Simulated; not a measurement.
# Settings and their price: Al55 Mackay icosahedron (55 atoms)

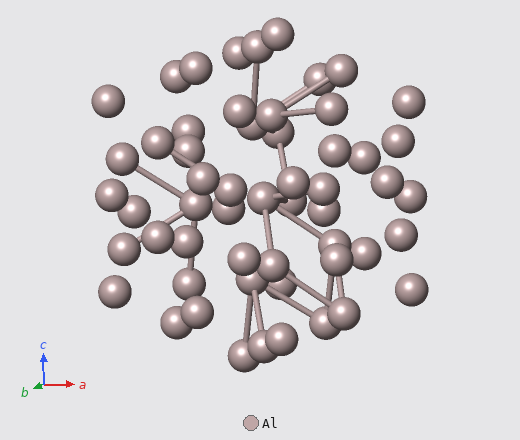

The cell (aluminium light grey).

The cell holds 55 atoms: 55 Al. Its edges and angles: a = 21.744 Å, b = 21.744 Å, c = 21.744 Å, α = 90.0°, β = 90.0°, γ = 90.0°. It derives from Al. Mackay icosahedron of 55 atoms at a = 4.05 Å, 12 Å of vacuum; every coordinate displaced by a Gaussian of 0.05 Å. Vacuum lies along a, b and c.

Geometry: as built.

Reference run: Kohn-Sham DFT, PBE, PAW (set soft_2), plane waves, cutoff 420 eV, Γ point, fermi-dirac smearing of 0.1 eV.

```
r.m.s. force component                           : 0.283 eV/Å
spacing of highest filled and lowest empty level : 0.0992 eV
SCF cycles                                       : 9
time                                             : 66 s on 4 threads of Arm Neoverse V1, shared host
```

**Question.** The same geometry is run again with each of these changes. How far do the results move, and how long does each run take?
- cutoff 500 eV
- repeat of the reference
- functional PBEsol
- scf.algorithm = "density_mixing"

Each row is set against the plane-wave reference (Kohn-Sham DFT, PBE, PAW (set soft_2), plane waves; r.m.s. force component 0.283 eV/Å). Energies are set beside the reference only for runs with its functional, potentials and electron count. Times are for 4 threads of Arm Neoverse V1, shared host. The reference's time includes ELF and grids, which some other runs skip.

```csv
run,"Δ force, r.m.s. (meV/Å)",share of r.m.s. force (%),Δ energy (meV/atom),cycles,time,host memory (GiB)
reference,-,-,-,9,66 s,5.9
cutoff 500 eV,0.239,0.0844,-0.349,9,69 s,7.2
repeat of the reference,0,1.0e-4,0,9,62 s,5.9
functional PBEsol,52.0,18.4,-,9,64 s,5.9
scf.algorithm = "density_mixing",0,1.0e-4,0,9,62 s,5.9
```

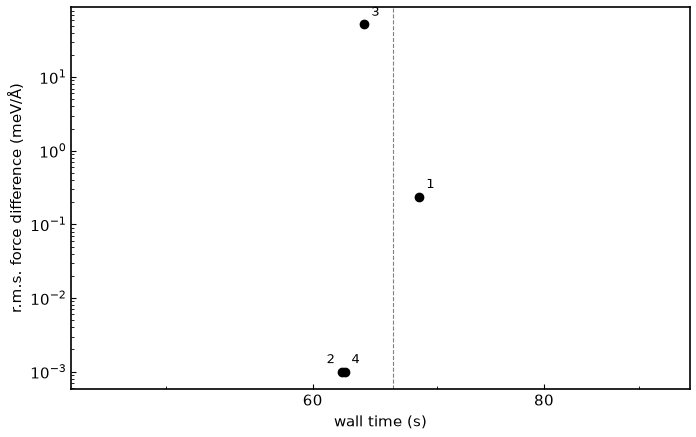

Force difference from the reference against wall time; the dashed line marks the reference's time. Points: 1 cutoff 500 eV; 2 repeat of the reference; 3 functional PBEsol; 4 scf.algorithm = "density_mixing".

Scf.algorithm = "density_mixing" had no effect here: forces stay within 0.002 meV/Å and the energy within 0.002 meV/atom. The change to functional PBEsol moves the forces by 52 meV/Å r.m.s. (18 %). The setting cutoff 500 eV changes forces by 0.24 meV/Å r.m.s. The main run has no spin polarisation, so any moments at edges, vacancies or dangling bonds can't form in it. The electron count is odd and the run has no spin polarisation, so levels at the top are partly filled by construction.

[Logs are printed without paths, hosts, clocks, repeated set-up lines and the standing remarks that a program may print on its own settings, such as how far it seeks lower states.]

[Hosts, paths, dates, database ids (printed as entryN), source tags and the programs' standing remarks are cut or masked in the printed files.]
